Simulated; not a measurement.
# The potential across Mo(114)

A slab of Mo(114) between vacuum on both sides (PBE, 10 × 10 k-points in the plane). The curve is the electrostatic potential energy of an electron, averaged over planes parallel to the surface; zero is the Fermi level.

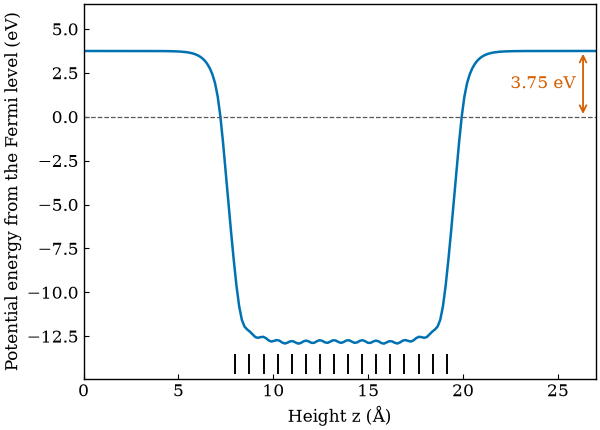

Away from the slab the potential is flat, and its height above the Fermi level is the work function: 3.75 eV on both faces. The ticks at the foot mark the 16 atomic layers, 11.1 Å from the first to the last. Near the atoms the curve depends on how their cores are smoothed; only its flat parts count here.

Unless a measurement is named, the values are calculated.

The run (SCF, PBE, Mo, 16 atoms, k-mesh 10×10×1, cutoff 420 eV) took 2.2 min on 4 threads of Intel Xeon at 2.70GHz, shared host.
